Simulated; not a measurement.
# Single-point calculation, with input and output: AlN

- system: AlN (Fm-3m, 2 atoms in the cell)
- method: DFT, PBE, PAW with the program's default frozen-core files, scalar-relativistic, no spin polarisation

Its volume is 0.70 times that of the source entry. It belongs to a series of runs on one base structure; here: volume scaled by 0.7, to set the pressure.

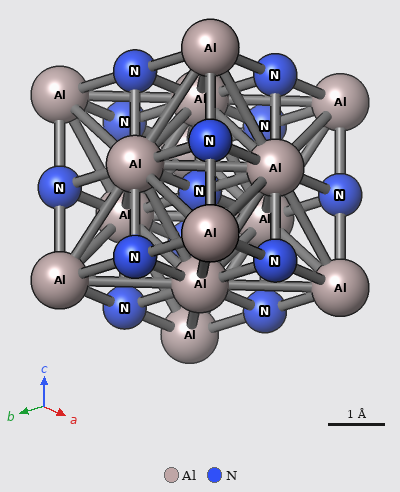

Figure 1. The structure (ball-and-stick view of the cell 4 times as large as that of the calculation, set on its symmetry axes, seen at an oblique angle). Near neighbours in the crystal (not all of them lie inside the picture): Al has 12 Al at 2.56 Å and 6 N at 1.81 Å; N has 6 Al at 1.81 Å.

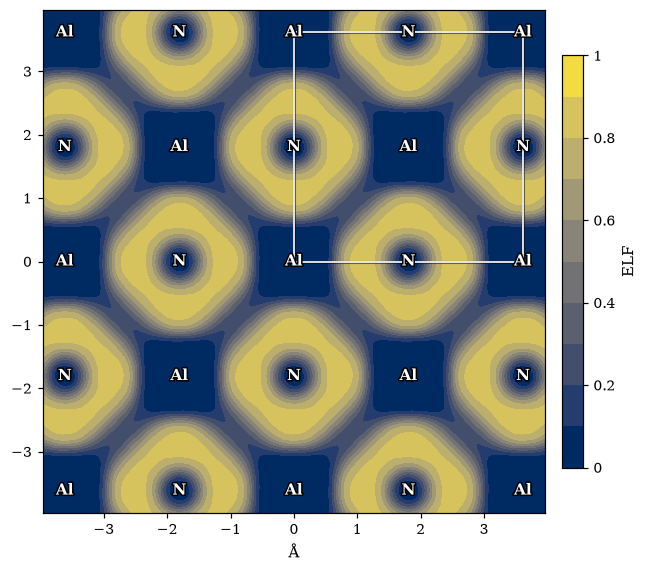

Figure 2. Electron localisation function on the (001) plane of the conventional cell. Atoms in the plane: Al and N. Al–N (1.81 Å): the ELF is about 0.80 at the midpoint. Al–Al (2.56 Å): the ELF is about 0.20 at the midpoint. Core electrons are frozen (PAW), so the fields are smoothed inside the atomic spheres.

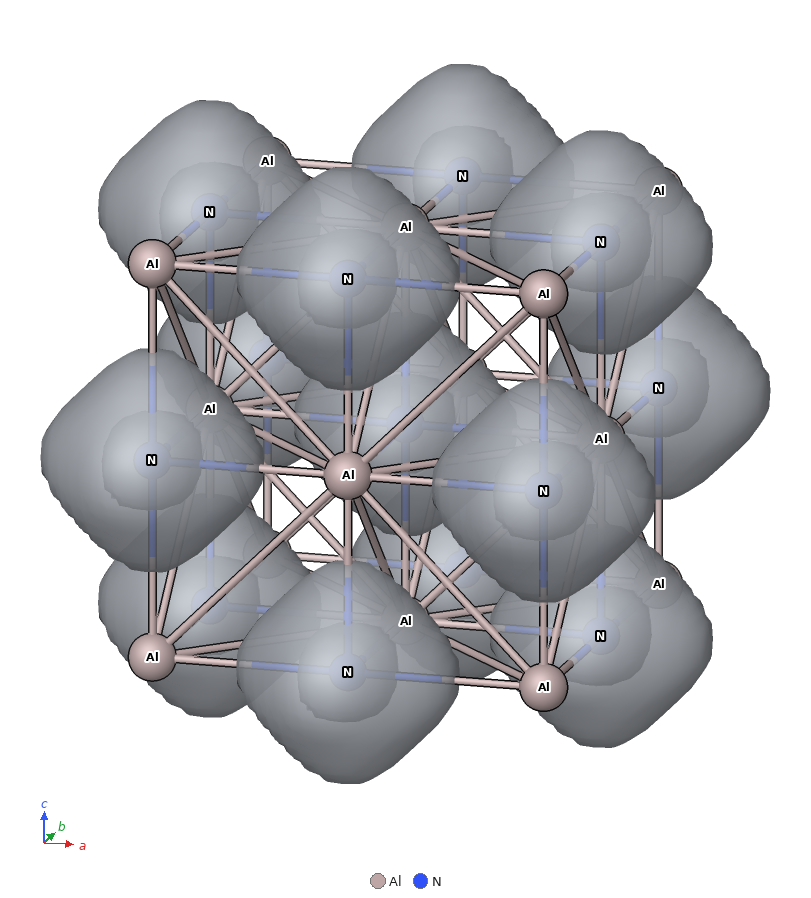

Figure 3. Isosurface of the electron localisation function at 0.7 (grey), seen slightly off an axis. Core shells and regions of very low density are left out. Sticks mark near contacts. The outline is the cell set on symmetry axes. Values along the shortest contacts: Al–N (1.81 Å): the ELF is about 0.80 at the midpoint. Al–Al (2.56 Å): the ELF is about 0.20 at the midpoint.

The input that produced these results follows, with the program's output.

## The input
```yaml
crystal:
  lattice:
    - [0.0, 1.8071320665, 1.8071320665]
    - [1.8071320665, 0.0, 1.8071320665]
    - [1.8071320665, 1.8071320665, 0.0]
  atoms:
    - { symbol: Al, position: [0.0, 0.0, 0.0] }
    - { symbol: "N", position: [0.5, 0.5, 0.5] }
kpoints:
  mp_grid: { grid: [17, 17, 17] }
scf:
  occupations: { method: fermi_dirac, width: 0.08 }
hamiltonian:
  xc: pbe
  pseudopotentials: { kind: paw }
output:
  forces: true
  stress: true
  eigenvalues: true
  write_density: true
  write_potential: true
  elf: true
  volumetric_format: npy
```

Run as:
```bash
dft run input.yaml --threads 1 --pin off --max-ram 3584MiB --backend cpu --events-out ev --progress --plain --runs-dir out
```

## Log
```
Engine: dft, x86_64-unknown-linux-gnu
Pseudopotentials: kind: paw
Pseudopotential: Al, paw, valence charge 3, recommended cutoff 420 eV (normal), Al.paw
Pseudopotential: N, paw, valence charge 5, recommended cutoff 420 eV (normal), N.paw
Functional definition: PBE
  parameter kappa = 0.804
  parameter beta = 0.06672455060314922
  exchange = pbe_x(kappa = kappa, mu = beta*pi^2/3)
  correlation = pbe_c(beta = beta)
Crystal: 2 atoms, lattice volume = 11.803 Å³
Basis set: ecut = 420 eV, 259 PW (Γ), exchange–correlation on 36×36×36 points (8 copies of the dense FFT grid, shifted against one another)
Bands: 8, of which v1, the nominal top of the filled ones, is band 4 counted from 1 (3 counted from 0)
Symmetry: 48 space group operations
Space group: Fm-3m (ITA 225), of the structure as read, at distance tolerance 2.3e-5 Å
k-points: 165 of 4913
Non-local potential: Al, projectors of the file, l = 0: 2, l = 1: 2, l = 2: 1
Non-local potential: N, projectors of the file, l = 0: 2, l = 1: 2, l = 2: 1
PAW form: soft (Blöchl's): semilocal exchange-correlation on the pseudo side does not see the compensation charge
PAW one-centre angular grid: Al, 110 points (default); XC on 64 Gauss nodes
PAW one-centre angular grid: N, 110 points (default); XC on 64 Gauss nodes
Initial density: superposition of atomic densities (neutral atoms: chi_scale 0, normalization atom), corrected by the library's trained network
Initial wavefunctions: pseudopotential atomic-orbital guess
Functional: x = pbe(κ = 0.804, μ = 0.2195149727645171), c = pbe(β = 0.06672455060314922)
SCF iter   1: F=—  HF=-921.816760 eV  |F-HF|=—  |Δ(HF+E_count)|=         —  Δρ=2.41e-2  dr2=5.86e-2  ethr=1.77e-3  ⟨swp⟩=5.2  Hψ=9523  notcnv=0
preconditioner: auto → none  [insulator: Δε(μ)=4.215 eV  Ē_g=21.316 eV  σ=0.080 eV  W_gap=1.00  n_scr=0 (ndim 8)  ℏωp=30.6 eV  f_vac=0.000  D(μ)=0.00/eV (n_scr^D=0)  ε∞_Penn≈3.1]
SCF iter   2: F=—  HF=-921.795813 eV  |F-HF|=—  |Δ(HF+E_count)|=   2.09e-2  Δρ=5.38e-3  dr2=1.12e-3  ethr=7.32e-4  ⟨swp⟩=2.6  Hψ=3547  notcnv=0
SCF iter   3: F=—  HF=-921.795425 eV  |F-HF|=—  |Δ(HF+E_count)|=   3.88e-4  Δρ=2.29e-3  dr2=2.19e-4  ethr=1.39e-5  ⟨swp⟩=2.2  Hψ=1854  notcnv=0
SCF iter   4: F=—  HF=-921.795367 eV  |F-HF|=—  |Δ(HF+E_count)|=   5.83e-5  Δρ=2.87e-4  dr2=3.36e-6  ethr=2.74e-6  ⟨swp⟩=2.0  Hψ=1936  notcnv=0
SCF iter   5: F=—  HF=-921.795352 eV  |F-HF|=—  |Δ(HF+E_count)|=   1.50e-5  Δρ=1.89e-5  dr2=1.37e-8  ethr=4.20e-8  ⟨swp⟩=2.0  Hψ=1904  notcnv=0
SCF iter   6: F=-921.795352 eV  HF=-921.795352 eV  |F-HF|=2.79e-11  |Δ(HF+E_count)|=   5.42e-9  Δρ=9.90e-7  dr2=2.74e-11  ethr=1.71e-10  ⟨swp⟩=5.8  Hψ=8471  notcnv=0
SCF 1 converged in 6 iterations: F = -921.795352 eV  dr2 = 2.74e-11
  greatest PAW one-centre occupation: 0.815 electrons in one spin orbital (limit 2), on the N atom at site 1 (counted from 0), in its partial waves of l = 0
SCF converged after 6 iterations
Free energy (F): -921.795352 eV
Harris-Foulkes:  -921.795352 eV  (|F-HF|=2.79e-11)
Internal energy: -921.795352 eV  (E = F + TS)
E sigma→0 (E₀):  -921.795352 eV
Fermi energy:    19.090583 eV
--- Per-component energies (eV) ---
  E_band       = 71.887309
  E_kinetic    = 183.264541
  E_local      = -135.948395  (includes V_loc(G=0)·N_el)
  E_nonlocal   = 58.508182
  E_hartree    = 54.427490
  E_xc         = -108.542945
  E_vxc        = -116.780321  (∫ρ·V_xc dr)
  E_paw        = -597.847469  (= ΣΔE_a)
  E_vpaw       = -26.011766  (= ΣTr[D̂ρ^β])
  E_aug_tail   = 0.000104  (compensation charges beyond the density's cutoff)
  E_ewald      = -375.656859
  E_smearing   = -0.000000  (= −TS)
  E_closure    = 0.000000  (closes the sum)
  Σ components = -921.795352   (vs F -921.795352, Δ=0.00e0)
--- Forces (eV/Å), atoms counted from 1 ---
  atom   1  Al    -0.00000000     0.00000000     0.00000000
  atom   2  N      0.00000000    -0.00000000    -0.00000000
  max |Σ_I F_I| component: 7.10e-30 eV/Å
--- Stress (GPa, compression-positive) ---
      179.481545       0.000000       0.000000
        0.000000     179.481545       0.000000
        0.000000      -0.000000     179.481545
  P = ⅓ Tr σ = 179.4815 GPa (1794.815 kbar)
--- Band table (eV; the first three rows and the last of 165) ---
  k-point 0: bands = ["-4.1610", "16.8121", "16.8121", "16.8121", "28.1690", "29.9115", "29.9115", "29.9115"]
  k-point 1: bands = ["-4.0652", "16.4029", "16.7327", "16.7327", "28.3253", "29.5243", "30.0865", "30.0865"]
  k-point 2: bands = ["-3.7803", "15.2975", "16.5138", "16.5138", "28.0539", "29.5425", "30.5546", "30.5546"]
  k-point 164: bands = ["2.2824", "8.7745", "9.3107", "11.9902", "28.6945", "28.8085", "30.0588", "33.8773"]
```

## File v_z.tsv
```
# z_ang	v_es[eV]	v_tot[eV]
# format = dft-planar-average/11
# xc	pbe
# density_cutoff_ev	1680
# datasets	Al=:simpson_from_first_knot:soft	N=:simpson_from_first_knot:soft
# lattice	0.000000000	1.807132066	1.807132066
# lattice	1.807132066	0.000000000	1.807132066
# lattice	1.807132066	1.807132066	0.000000000
# sites	2
# site	13	0.000000000	0.000000000	0.000000000
# site	7	1.807132066	1.807132066	1.807132066
0.000000	8.328907e0	-4.347264e0
0.141982	8.295331e0	-4.428448e0
0.283963	8.215914e0	-4.659751e0
0.425945	7.821173e0	-5.276915e0
0.567927	6.857127e0	-6.480342e0
0.709909	5.595935e0	-8.046911e0
0.851890	4.434588e0	-9.624301e0
0.993872	3.582731e0	-1.087589e1
1.135854	3.082346e0	-1.160426e1
1.277835	2.920136e0	-1.182662e1
1.419817	3.082346e0	-1.160426e1
1.561799	3.582731e0	-1.087589e1
1.703780	4.434588e0	-9.624301e0
1.845762	5.595935e0	-8.046911e0
1.987744	6.857127e0	-6.480342e0
2.129726	7.821173e0	-5.276915e0
2.271707	8.215914e0	-4.659751e0
2.413689	8.295331e0	-4.428448e0
```

## Results in brief

```csv
quantity,value
outcome,converged
space group (tolerance 0.01 Å),Fm-3m (225)
electrons treated,8
free energy,−921.7954 eV
Fermi energy,19.091 eV
gap on the k-point mesh,4.49 eV
pressure,179.48 GPa
largest force (length of the vector),under 0.001 eV/Å
hardware,"1 thread of Intel Xeon (Sapphire Rapids), 64 GiB of memory available, shared host"
wall time,1.8 s
peak memory,0.32 GiB
```

## Notes

The cell is under a pressure of 179 GPa at this level, so it is not at its equilibrium volume.
